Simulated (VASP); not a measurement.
**Geometry relaxation of CsLiCr₂Te₂S₃ (part 1 of 7)**

The run: geometry relaxation of CsLiCr₂Te₂S₃ (P6mm, 9 atoms in the cell). Method and program: Kohn-Sham DFT of a periodic cell, PBE, VASP PAW PBE potentials, recommended, spin-polarised (VASP 6.6.1).

The structure was built on a prototype by a generator; it need not be a known phase. The run did not end well.

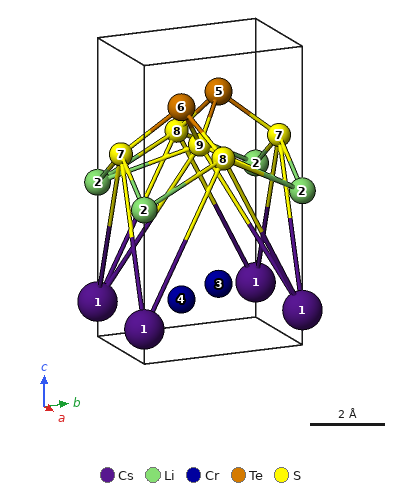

**Figure 1.** The starting structure (ball-and-stick view of the cell of the calculation, seen slightly off an axis; atoms are numbered from 1 in the order of the input).

### INCAR
```
  PREC = Normal
  ENCUT = 520
  EDIFF = 1E-4
  ISMEAR = 0
  SIGMA = 0.15
  LREAL = Auto
  LASPH = True
  NELM = 60
  ALGO = Fast
  ISIF = 3
  LWAVE = False
  LCHARG = False
  ISPIN = 2
  MAGMOM = 0 0 3 3 0 0 0 0 0
  LORBIT = 11
  LMAXMIX = 4
  GGA = PE
  IBRION = 2
  NSW = 24
  EDIFFG = -0.08
```

### KPOINTS
```
regular mesh
0
Gamma
  3 3 2
```

### POSCAR
```
CsLiCr2Te2S3
1.0
    5.8510572500      0.0000000000      0.0000000000
   -2.9255286200      5.0671642200      0.0000000000
    0.0000000000      0.0000000000      8.2083417700
Cs Li Cr Te S
1 1 2 2 3
Direct
    0.0000000000      0.0000000000      0.1163820000
    0.0000000000      0.0000000000      0.5160199700
    0.3333333300      0.6666666700      0.1639530500
    0.6666666700      0.3333333300      0.1639530500
    0.3333333300      0.6666666700      0.8080208700
    0.6666666700      0.3333333300      0.8080208700
    0.5000000000      0.0000000000      0.6563312700
    0.0000000000      0.5000000000      0.6563312700
    0.5000000000      0.5000000000      0.6563312700
```

Run on 1 thread of Intel Xeon (Granite Rapids), 64 GiB of memory available, shared host.

Command:
```bash
cat potpaw_PBE.64/Cs_sv/POTCAR potpaw_PBE.64/Li_sv/POTCAR potpaw_PBE.64/Cr_pv/POTCAR potpaw_PBE.64/Te/POTCAR potpaw_PBE.64/S/POTCAR > POTCAR
mpirun -np 1 vasp_std > vasp.out
```

### OSZICAR
```
N       E                     dE             d eps       ncg     rms          rms(c)
DAV:   1     0.578049867279E+03    0.57805E+03   -0.30513E+04  1120   0.141E+03
DAV:   2     0.359663258835E+02   -0.54208E+03   -0.52521E+03  1216   0.341E+02
DAV:   3    -0.212135411681E+02   -0.57180E+02   -0.55909E+02  1498   0.104E+02
DAV:   4    -0.241068585765E+02   -0.28933E+01   -0.28580E+01  1416   0.208E+01
DAV:   5    -0.244100978860E+02   -0.30324E+00   -0.30244E+00  1840   0.481E+00    0.400E+01
RMM:   6    -0.238888199691E+02    0.52128E+00   -0.58309E+00  1015   0.107E+01    0.249E+01
RMM:   7    -0.288550003416E+02   -0.49662E+01   -0.11328E+01  1193   0.139E+01    0.411E+01
RMM:   8    -0.234168991364E+02    0.54381E+01   -0.47391E+00  1162   0.107E+01    0.696E+00
RMM:   9    -0.237258192883E+02   -0.30892E+00   -0.87302E-01  1237   0.324E+00    0.266E+00
RMM:  10    -0.237079233895E+02    0.17896E-01   -0.24999E-01  1197   0.175E+00    0.147E+00
RMM:  11    -0.237165778189E+02   -0.86544E-02   -0.10364E-01  1192   0.107E+00    0.587E-01
RMM:  12    -0.237211956400E+02   -0.46178E-02   -0.37596E-02  1349   0.621E-01    0.227E-01
RMM:  13    -0.237225523877E+02   -0.13567E-02   -0.14478E-02  1360   0.326E-01    0.194E-01
RMM:  14    -0.237233240445E+02   -0.77166E-03   -0.58606E-03  1277   0.205E-01    0.108E-01
RMM:  15    -0.237237871440E+02   -0.46310E-03   -0.31161E-03  1131   0.152E-01    0.392E-02
RMM:  16    -0.237240120046E+02   -0.22486E-03   -0.20051E-03   978   0.116E-01    0.172E-02
RMM:  17    -0.237241056841E+02   -0.93680E-04   -0.95805E-04   848   0.877E-02
   1 F= -.23724106E+02 E0= -.23696994E+02  d E =-.237241E+02  mag=     8.4578
       N       E                     dE             d eps       ncg     rms          rms(c)
DAV:   1    -0.271376649083E+03   -0.24765E+03   -0.49117E+03  1154   0.463E+02    0.323E+02
RMM:   2    -0.172307722457E+03    0.99069E+02   -0.83226E+02  1257   0.157E+02    0.120E+02
RMM:   3    -0.488922282500E+02    0.12342E+03   -0.22428E+02  1253   0.680E+01    0.105E+02
RMM:   4    -0.313225289299E+02    0.17570E+02   -0.58718E+01  1311   0.263E+01    0.983E+01
RMM:   5    -0.388393103329E+02   -0.75168E+01   -0.24307E+01  1486   0.162E+01    0.947E+01
RMM:   6    -0.324159107581E+02    0.64234E+01   -0.12335E+01  1382   0.837E+00    0.793E+01
RMM:   7    -0.282136447445E+02    0.42023E+01   -0.30603E+01  1470   0.171E+01    0.280E+01
RMM:   8    -0.283983626757E+02   -0.18472E+00   -0.91635E+00  1388   0.793E+00    0.225E+01
RMM:   9    -0.307461270878E+02   -0.23478E+01   -0.10458E+01  1425   0.123E+01    0.184E+01
RMM:  10    -0.290460423388E+02    0.17001E+01   -0.43258E+00  1319   0.625E+00    0.144E+01
RMM:  11    -0.303462857151E+02   -0.13002E+01   -0.53440E+00  1344   0.663E+00    0.912E+00
RMM:  12    -0.303578598643E+02   -0.11574E-01   -0.23151E+00  1411   0.353E+00    0.602E+00
RMM:  13    -0.303585704736E+02   -0.71061E-03   -0.14795E+00  1432   0.261E+00    0.343E+00
RMM:  14    -0.304117428355E+02   -0.53172E-01   -0.90164E-01  1522   0.167E+00    0.234E+00
RMM:  15    -0.304988035057E+02   -0.87061E-01   -0.23937E-01  1363   0.160E+00    0.325E+00
RMM:  16    -0.304720344189E+02    0.26769E-01   -0.13460E-01  1389   0.128E+00    0.229E+00
RMM:  17    -0.304736248058E+02   -0.15904E-02   -0.11530E-01  1489   0.891E-01    0.181E+00
RMM:  18    -0.304827640568E+02   -0.91393E-02   -0.54227E-02  1560   0.584E-01    0.181E+00
RMM:  19    -0.305043623666E+02   -0.21598E-01   -0.49037E-02  1483   0.656E-01    0.176E+00
RMM:  20    -0.304847386530E+02    0.19624E-01   -0.96083E-02  1576   0.105E+00    0.607E-01
RMM:  21    -0.304917008058E+02   -0.69622E-02   -0.31786E-02  1444   0.562E-01    0.304E-01
RMM:  22    -0.304936154010E+02   -0.19146E-02   -0.25125E-02  1496   0.458E-01    0.287E-01
RMM:  23    -0.304951674900E+02   -0.15521E-02   -0.84697E-03  1342   0.278E-01    0.146E-01
RMM:  24    -0.304959674705E+02   -0.79998E-03   -0.68724E-03  1281   0.195E-01    0.116E-01
RMM:  25    -0.304963297569E+02   -0.36229E-03   -0.25872E-03  1298   0.173E-01    0.913E-02
RMM:  26    -0.304965325371E+02   -0.20278E-03   -0.23743E-03  1149   0.144E-01    0.336E-02
RMM:  27    -0.304966370129E+02   -0.10448E-03   -0.11070E-03   822   0.108E-01    0.268E-02
RMM:  28    -0.304966976422E+02   -0.60629E-04   -0.68283E-04   771   0.102E-01
   2 F= -.30496698E+02 E0= -.30434149E+02  d E =-.677259E+01  mag=     6.2502
       N       E                     dE             d eps       ncg     rms          rms(c)
DAV:   1    -0.321295939548E+02   -0.16330E+01   -0.27381E+01  1242   0.308E+01    0.130E+01
RMM:   2    -0.317788474017E+02    0.35075E+00   -0.23461E+01  1087   0.244E+01    0.168E+01
RMM:   3    -0.309333698365E+02    0.84548E+00   -0.50329E+00  1026   0.112E+01    0.517E+00
RMM:   4    -0.308197010365E+02    0.11367E+00   -0.72477E-01  1087   0.331E+00    0.220E+00
RMM:   5    -0.308083991588E+02    0.11302E-01   -0.60047E-01  1190   0.214E+00    0.122E+00
RMM:   6    -0.308074726536E+02    0.92651E-03   -0.90321E-02  1135   0.138E+00    0.865E-01
RMM:   7    -0.308075605738E+02   -0.87920E-04   -0.48588E-02  1372   0.666E-01    0.434E-01
RMM:   8    -0.308079098238E+02   -0.34925E-03   -0.13847E-02  1348   0.397E-01    0.196E-01
RMM:   9    -0.308082283494E+02   -0.31853E-03   -0.38535E-03  1339   0.200E-01    0.936E-02
RMM:  10    -0.308083891592E+02   -0.16081E-03   -0.16702E-03  1216   0.125E-01    0.646E-02
RMM:  11    -0.308084141701E+02   -0.25011E-04   -0.52820E-04   838   0.837E-02
   3 F= -.30808414E+02 E0= -.30758022E+02  d E =-.708431E+01  mag=     6.3273
       N       E                     dE             d eps       ncg     rms          rms(c)
DAV:   1    -0.323203813128E+02   -0.15120E+01   -0.24877E+01  1204   0.294E+01    0.122E+01
RMM:   2    -0.323678789545E+02   -0.47498E-01   -0.20349E+01  1074   0.225E+01    0.157E+01
RMM:   3    -0.312196754148E+02    0.11482E+01   -0.37723E+00  1022   0.105E+01    0.466E+00
RMM:   4    -0.311411222478E+02    0.78553E-01   -0.62350E-01  1093   0.285E+00    0.199E+00
RMM:   5    -0.311310956734E+02    0.10027E-01   -0.46853E-01  1179   0.201E+00    0.117E+00
RMM:   6    -0.311283665155E+02    0.27292E-02   -0.71068E-02  1110   0.126E+00    0.746E-01
RMM:   7    -0.311282704812E+02    0.96034E-04   -0.34551E-02  1272   0.629E-01    0.346E-01
RMM:   8    -0.311288422489E+02   -0.57177E-03   -0.11256E-02  1290   0.344E-01    0.153E-01
RMM:   9    -0.311290848658E+02   -0.24262E-03   -0.39292E-03  1330   0.179E-01    0.893E-02
RMM:  10    -0.311291991714E+02   -0.11431E-03   -0.12717E-03  1074   0.109E-01    0.576E-02
RMM:  11    -0.311292228550E+02   -0.23684E-04   -0.45642E-04   774   0.773E-02
   4 F= -.31129223E+02 E0= -.31089554E+02  d E =-.740512E+01  mag=     6.3710
       N       E                     dE             d eps       ncg     rms          rms(c)
DAV:   1    -0.841115574582E+02   -0.52982E+02   -0.10402E+03  1102   0.181E+02    0.939E+01
RMM:   2    -0.140545218495E+02    0.70057E+02   -0.30883E+02  1410   0.139E+02    0.575E+01
RMM:   3    -0.402803133471E+02   -0.26226E+02   -0.10778E+02  1231   0.436E+01    0.218E+01
RMM:   4    -0.321198417976E+02    0.81605E+01   -0.46168E+01  1140   0.292E+01    0.200E+01
RMM:   5    -0.311378537550E+02    0.98199E+00   -0.14375E+01  1209   0.118E+01    0.153E+01
RMM:   6    -0.316904356651E+02   -0.55258E+00   -0.38194E+00  1353   0.561E+00    0.136E+01
RMM:   7    -0.311601674708E+02    0.53027E+00   -0.44415E+00  1284   0.748E+00    0.900E+00
RMM:   8    -0.311934104552E+02   -0.33243E-01   -0.13750E+00  1255   0.362E+00    0.384E+00
RMM:   9    -0.317166558045E+02   -0.52325E+00   -0.20426E+00  1320   0.345E+00    0.412E+00
RMM:  10    -0.316701642062E+02    0.46492E-01   -0.10949E+00  1298   0.210E+00    0.253E+00
RMM:  11    -0.316744601652E+02   -0.42960E-02   -0.45343E-01  1329   0.120E+00    0.152E+00
RMM:  12    -0.316803112519E+02   -0.58511E-02   -0.21575E-01  1327   0.999E-01    0.602E-01
RMM:  13    -0.316990730946E+02   -0.18762E-01   -0.16382E-01  1487   0.733E-01    0.401E-01
RMM:  14    -0.317177219718E+02   -0.18649E-01   -0.16803E-01  1436   0.537E-01    0.343E-01
RMM:  15    -0.317399475535E+02   -0.22226E-01   -0.20510E-01  1129   0.425E-01    0.450E-01
RMM:  16    -0.317709230679E+02   -0.30976E-01   -0.26197E-01  1390   0.601E-01    0.730E-01
RMM:  17    -0.318012723039E+02   -0.30349E-01   -0.28922E-01  1210   0.404E-01    0.983E-01
RMM:  18    -0.318336539813E+02   -0.32382E-01   -0.29123E-01  1023   0.368E-01    0.121E+00
RMM:  19    -0.318700160514E+02   -0.36362E-01   -0.31714E-01   991   0.343E-01    0.138E+00
RMM:  20    -0.319089253922E+02   -0.38909E-01   -0.33928E-01   888   0.324E-01    0.150E+00
RMM:  21    -0.319685189301E+02   -0.59594E-01   -0.50724E-01   925   0.340E-01    0.167E+00
RMM:  22    -0.320905384385E+02   -0.12202E+00   -0.77079E-01   849   0.342E-01    0.191E+00
RMM:  23    -0.322205733340E+02   -0.13003E+00   -0.11810E+00   834   0.373E-01    0.206E+00
RMM:  24    -0.322841859990E+02   -0.63613E-01   -0.57868E-01   833   0.329E-01    0.214E+00
RMM:  25    -0.323173423034E+02   -0.33156E-01   -0.30476E-01   814   0.290E-01    0.221E+00
RMM:  26    -0.323352607007E+02   -0.17918E-01   -0.16903E-01   731   0.263E-01    0.227E+00
RMM:  27    -0.323475951848E+02   -0.12334E-01   -0.11406E-01   783   0.255E-01    0.233E+00
RMM:  28    -0.323572630683E+02   -0.96679E-02   -0.87816E-02   788   0.247E-01    0.239E+00
RMM:  29    -0.323638438891E+02   -0.65808E-02   -0.76307E-02   752   0.243E-01    0.243E+00
RMM:  30    -0.323708062906E+02   -0.69624E-02   -0.71811E-02   759   0.240E-01    0.247E+00
RMM:  31    -0.323787849861E+02   -0.79787E-02   -0.71551E-02   724   0.239E-01    0.255E+00
RMM:  32    -0.323873358680E+02   -0.85509E-02   -0.73849E-02   772   0.244E-01    0.263E+00
RMM:  33    -0.323962351341E+02   -0.88993E-02   -0.88139E-02   642   0.239E-01    0.271E+00
RMM:  34    -0.324068066569E+02   -0.10572E-01   -0.95268E-02   737   0.246E-01    0.281E+00
RMM:  35    -0.324184263669E+02   -0.11620E-01   -0.11319E-01   665   0.245E-01    0.291E+00
RMM:  36    -0.324297689536E+02   -0.11343E-01   -0.11801E-01   754   0.253E-01    0.301E+00
RMM:  37    -0.324437359558E+02   -0.13967E-01   -0.13781E-01   756   0.255E-01    0.314E+00
RMM:  38    -0.324590802224E+02   -0.15344E-01   -0.14046E-01   761   0.258E-01    0.328E+00
RMM:  39    -0.324751523150E+02   -0.16072E-01   -0.14493E-01   746   0.260E-01    0.344E+00
RMM:  40    -0.324906679244E+02   -0.15516E-01   -0.14116E-01   685   0.260E-01    0.359E+00
RMM:  41    -0.325043313393E+02   -0.13663E-01   -0.13678E-01   781   0.275E-01    0.369E+00
RMM:  42    -0.325215507948E+02   -0.17219E-01   -0.14427E-01   772   0.273E-01    0.384E+00
RMM:  43    -0.325353683229E+02   -0.13818E-01   -0.16655E-01   869   0.294E-01    0.387E+00
RMM:  44    -0.325552753373E+02   -0.19907E-01   -0.21567E-01   948   0.295E-01    0.390E+00
RMM:  45    -0.325889835869E+02   -0.33708E-01   -0.32035E-01   787   0.276E-01    0.395E+00
RMM:  46    -0.326398598020E+02   -0.50876E-01   -0.50032E-01   937   0.312E-01    0.391E+00
RMM:  47    -0.327137685254E+02   -0.73909E-01   -0.65309E-01   864   0.307E-01    0.388E+00
RMM:  48    -0.327829512485E+02   -0.69183E-01   -0.54633E-01   772   0.291E-01    0.388E+00
RMM:  49    -0.328269171828E+02   -0.43966E-01   -0.31141E-01   851   0.314E-01    0.384E+00
RMM:  50    -0.328474936666E+02   -0.20576E-01   -0.71609E-02   724   0.260E-01    0.386E+00
RMM:  51    -0.328554319359E+02   -0.79383E-02   -0.24579E-02   633   0.245E-01    0.391E+00
RMM:  52    -0.328508280403E+02    0.46039E-02   -0.50829E-03  1075   0.317E-01    0.380E+00
RMM:  53    -0.328493707414E+02    0.14573E-02    0.42140E-03   737   0.257E-01    0.380E+00
RMM:  54    -0.328476485717E+02    0.17222E-02    0.78637E-03   729   0.265E-01    0.382E+00
RMM:  55    -0.328454382862E+02    0.22103E-02    0.11309E-02   651   0.275E-01    0.383E+00
RMM:  56    -0.328427931701E+02    0.26451E-02    0.14029E-02   591   0.289E-01    0.384E+00
RMM:  57    -0.328070061132E+02    0.35787E-01   -0.30255E-03  1545   0.704E-01    0.332E+00
RMM:  58    -0.328030630172E+02    0.39431E-02    0.26299E-02  1063   0.378E-01    0.336E+00
RMM:  59    -0.328029541773E+02    0.10884E-03    0.28537E-02  1032   0.391E-01    0.345E+00
RMM:  60    -0.327974181207E+02    0.55361E-02    0.44601E-02   894   0.391E-01
   5 F= -.32797418E+02 E0= -.32745948E+02  d E =-.907331E+01  mag=     7.5958
       N       E                     dE             d eps       ncg     rms          rms(c)
DAV:   1    -0.535956428885E+02   -0.20793E+02   -0.35423E+02  1240   0.115E+02    0.711E+01
RMM:   2    -0.180814219473E+03   -0.12722E+03   -0.25307E+02  1125   0.830E+01    0.546E+01
RMM:   3    -0.761077151692E+02    0.10471E+03   -0.66839E+01  1134   0.399E+01    0.398E+01
RMM:   4    -0.501937830052E+02    0.25914E+02   -0.16889E+01  1172   0.134E+01    0.356E+01
RMM:   5    -0.314261638066E+02    0.18768E+02   -0.58446E+01  1299   0.299E+01    0.266E+01
RMM:   6    -0.392584945658E+02   -0.78323E+01   -0.12326E+01  1166   0.122E+01    0.302E+01
RMM:   7    -0.284879363322E+02    0.10771E+02   -0.82092E+00  1184   0.119E+01    0.159E+01
RMM:   8    -0.293668757832E+02   -0.87894E+00   -0.30463E+00  1325   0.340E+00    0.157E+01
RMM:   9    -0.304694493650E+02   -0.11026E+01   -0.12549E+00  1317   0.259E+00    0.132E+01
RMM:  10    -0.319019195865E+02   -0.14325E+01   -0.87462E-01  1234   0.394E+00    0.854E+00
RMM:  11    -0.315541745423E+02    0.34775E+00   -0.62404E-01  1277   0.359E+00    0.562E+00
RMM:  12    -0.318061026553E+02   -0.25193E+00   -0.24296E-01  1227   0.217E+00    0.410E+00
RMM:  13    -0.318186599072E+02   -0.12557E-01   -0.29035E-01  1308   0.189E+00    0.476E+00
RMM:  14    -0.318807650593E+02   -0.62105E-01   -0.12917E-01  1386   0.106E+00    0.394E+00
RMM:  15    -0.319197660621E+02   -0.39001E-01   -0.34763E-02  1400   0.786E-01    0.289E+00
RMM:  16    -0.319671861447E+02   -0.47420E-01   -0.88663E-02  1376   0.128E+00    0.103E+00
RMM:  17    -0.319693560937E+02   -0.21699E-02   -0.23895E-02  1370   0.748E-01    0.134E+00
RMM:  18    -0.319605860544E+02    0.87700E-02   -0.61331E-03  1308   0.803E-01    0.339E-01
RMM:  19    -0.319569617361E+02    0.36243E-02    0.34020E-03  1339   0.530E-01    0.351E-01
RMM:  20    -0.319518233188E+02    0.51384E-02    0.17961E-02  1144   0.488E-01    0.253E-01
RMM:  21    -0.319449723564E+02    0.68510E-02    0.25099E-02  1228   0.514E-01    0.416E-01
RMM:  22    -0.319376039016E+02    0.73685E-02    0.31164E-02  1308   0.544E-01    0.158E-01
RMM:  23    -0.319287149529E+02    0.88889E-02    0.36375E-02   930   0.465E-01    0.820E-02
RMM:  24    -0.319186857582E+02    0.10029E-01    0.40946E-02   920   0.468E-01    0.236E-02
RMM:  25    -0.319072555732E+02    0.11430E-01    0.47508E-02   792   0.483E-01    0.349E-02
RMM:  26    -0.318944027944E+02    0.12853E-01    0.53711E-02   842   0.512E-01    0.689E-02
RMM:  27    -0.318797996579E+02    0.14603E-01    0.62292E-02   698   0.526E-01    0.815E-02
RMM:  28    -0.318635692550E+02    0.16230E-01    0.68860E-02   719   0.546E-01    0.912E-02
RMM:  29    -0.318450735343E+02    0.18496E-01    0.81179E-02   764   0.577E-01    0.106E-01
RMM:  30    -0.318247787636E+02    0.20295E-01    0.86816E-02   746   0.602E-01    0.101E-01
RMM:  31    -0.318014485949E+02    0.23330E-01    0.10421E-01   750   0.638E-01    0.116E-01
RMM:  32    -0.317763608124E+02    0.25088E-01    0.10686E-01   682   0.661E-01    0.138E-01
RMM:  33    -0.317469163701E+02    0.29444E-01    0.13581E-01   719   0.709E-01    0.159E-01
RMM:  34    -0.317161827685E+02    0.30734E-01    0.13074E-01   720   0.734E-01    0.188E-01
RMM:  35    -0.316786701121E+02    0.37513E-01    0.17944E-01   675   0.788E-01    0.218E-01
RMM:  36    -0.316414082328E+02    0.37262E-01    0.15903E-01   750   0.808E-01    0.248E-01
RMM:  37    -0.315943389068E+02    0.47069E-01    0.23748E-01   734   0.875E-01    0.278E-01
RMM:  38    -0.315498082374E+02    0.44531E-01    0.19199E-01   730   0.900E-01    0.323E-01
RMM:  39    -0.314923085883E+02    0.57500E-01    0.30894E-01   709   0.972E-01    0.362E-01
RMM:  40    -0.314414665387E+02    0.50842E-01    0.22748E-01   717   0.988E-01    0.412E-01
RMM:  41    -0.313739695066E+02    0.67497E-01    0.38410E-01   703   0.107E+00    0.459E-01
RMM:  42    -0.313177042623E+02    0.56265E-01    0.26174E-01   728   0.109E+00    0.516E-01
RMM:  43    -0.312426235742E+02    0.75081E-01    0.43672E-01   746   0.119E+00    0.564E-01
RMM:  44    -0.311798547457E+02    0.62769E-01    0.30977E-01   731   0.119E+00    0.631E-01
RMM:  45    -0.311036191885E+02    0.76236E-01    0.42563E-01   768   0.130E+00    0.672E-01
RMM:  46    -0.310295285936E+02    0.74091E-01    0.41585E-01   719   0.129E+00    0.753E-01
RMM:  47    -0.309625337493E+02    0.66995E-01    0.28959E-01   782   0.142E+00    0.774E-01
RMM:  48    -0.308691195986E+02    0.93414E-01    0.62143E-01   690   0.138E+00    0.879E-01
RMM:  49    -0.308324724691E+02    0.36647E-01   -0.42468E-02   799   0.154E+00    0.861E-01
RMM:  50    -0.307167159837E+02    0.11576E+00    0.89505E-01   661   0.146E+00    0.998E-01
RMM:  51    -0.307312966876E+02   -0.14581E-01   -0.60232E-01   831   0.164E+00    0.921E-01
RMM:  52    -0.306008642077E+02    0.13043E+00    0.11249E+00   726   0.154E+00    0.108E+00
RMM:  53    -0.306801894287E+02   -0.79325E-01   -0.12565E+00   790   0.171E+00    0.940E-01
RMM:  54    -0.305470850934E+02    0.13310E+00    0.12253E+00   747   0.160E+00    0.112E+00
```

Cost: the PBE cell relaxation behind this (9 atoms in its input) lasted 19 min of wall time on one MPI rank of Intel Xeon 6975P-C (Granite Rapids). The machine was shared with other jobs.
